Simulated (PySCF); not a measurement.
# B2H2S (SMILES B1BS1): what the fields show

The calculation's input:

```
import pyscf.grad
from pyscf import gto, dft

mol = gto.M(
    atom='geometry.xyz',
    basis='def2-tzvpd',
    max_memory=3720,
    charge=0,
    verbose=3,
)

mf = dft.RKS(mol, xc='pbe0')
mf = mf.density_fit(auxbasis='def2-universal-jkfit')
mf.grids.level = 3
mf.max_cycle = 100
mf.conv_tol = 1e-09
mf.kernel()
if not mf.converged:
    mf = mf.newton().run(mf.mo_coeff, mf.mo_occ)

e_tot = mf.e_tot
print('E(%s) = %.9f' % ('PBE0', e_tot))
grad = mf.Gradients().kernel()
dip = mf.dip_moment()
pop, q = mf.mulliken_pop()
```

Launched as:

```sh
OMP_NUM_THREADS=2 python calc.py
```

Geometry: B3LYP-D4/def2-SVP.

The calculation used Gaussian-basis quantum chemistry of an isolated molecule with PySCF, energy and nuclear gradient, functional PBE0 (PySCF 2.14.0).

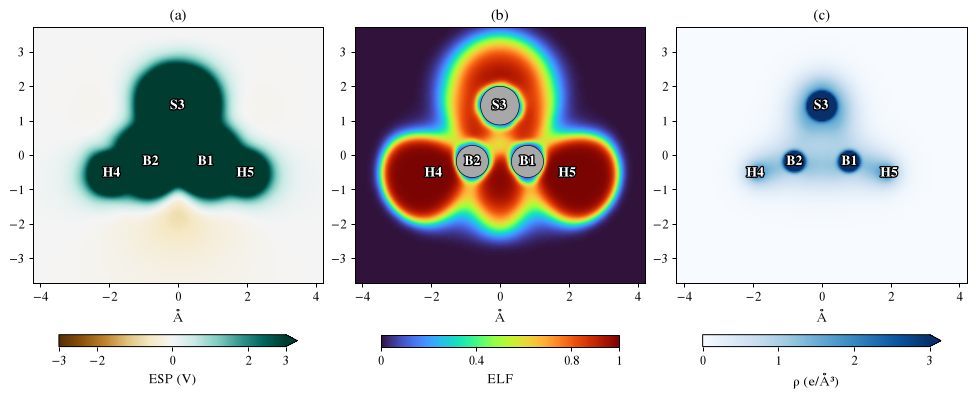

Figure 1. (a) electrostatic potential; (b) electron localisation function; (c) electron density on the molecular plane. Grey discs cover the atomic cores in the ELF map.

Interpret the plot.

Atoms in the plane: B, S and H. B–B (1.60 Å): ρ is about 1.1 e/Å³ halfway; the ELF peaks at about 0.90 between the atoms, as expected for localised, covalent bonding. B–S (1.81 Å): ρ at the midpoint is about 1.1 e/Å³; the ELF peaks at about 0.80 between the atoms: localised, covalent bonding. B–H (1.19 Å): ρ at the midpoint is about 1.3 e/Å³; the ELF climbs to about 1 towards the hydrogen, as it does in any bond to H; a covalent bond by its length. The ELF also peaks beside S3, away from the bonds: lone-pair regions. In this plane, outside the dense part of the molecule, the potential is most negative (−0.8 V) near H4 and H5.

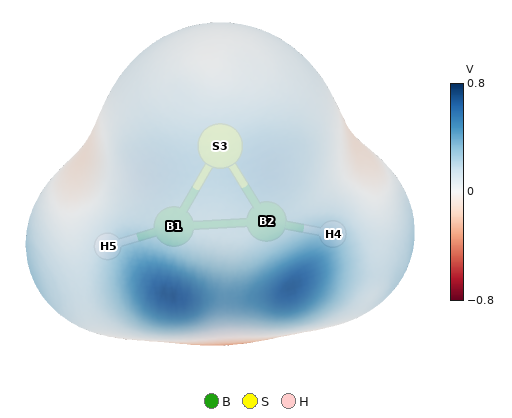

Figure 2. The molecular electrostatic potential painted on the density surface at 0.001 e/bohr³, seen at a tilt; red is negative and blue positive.

Describe the electrostatic potential map.

The most negative region (about −0.5 V) lies over H4, the most positive (about +0.7 V) over B1 and B2.

How polar is the molecule by this calculation?

Its dipole moment is 0.13 D.

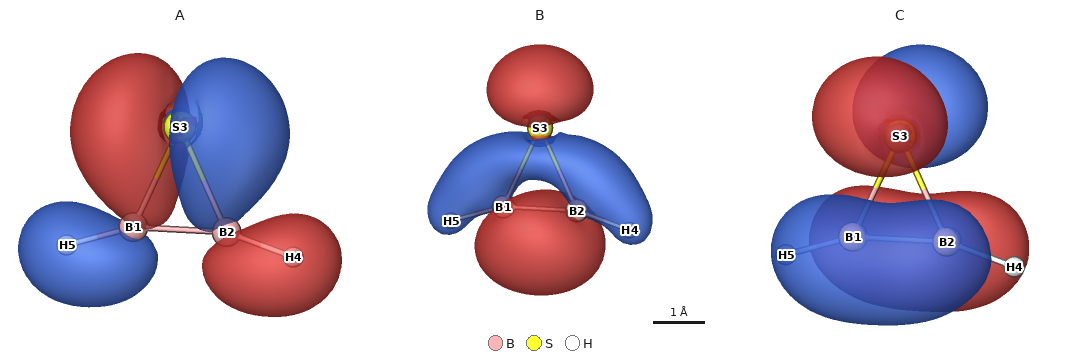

Figure 3. Three frontier orbitals at ±0.1 Å⁻³ᐟ² (red and blue are the two phases), in no order.

Order the three orbitals by energy and name them.

A is the HOMO−1 (−9.02 eV). By Hirshfeld shares it lies mainly on S3 (about 55 %), B1 (about 15 %), B2 (about 15 %), H4 (about 10 %) and H5 (about 10 %); it is symmetric in the molecular plane (an in-plane orbital: σ, lone-pair or in-plane π type). B is the HOMO (−7.59 eV). By Hirshfeld shares it lies mainly on B1 (about 30 %), B2 (about 30 %) and S3 (about 30 %); it is symmetric in the molecular plane (an in-plane orbital: σ, lone-pair or in-plane π type). C is the LUMO (−2.50 eV). It lies mainly on S3 (about 35 %), B1 (about 30 %) and B2 (about 30 %); it changes sign across the molecular plane (π type); π-bonding across B1–B2; π-antibonding (a node) across B1–S3 and B2–S3.

What is the HOMO–LUMO gap?

5.09 eV between the orbital energies.

Run time: the PySCF run behind this (5 atoms in its input) needed 18 s of wall time on 2 threads of Intel Xeon at 2.5 GHz (Skylake/Cascade Lake). The host was shared, so the time is rough.
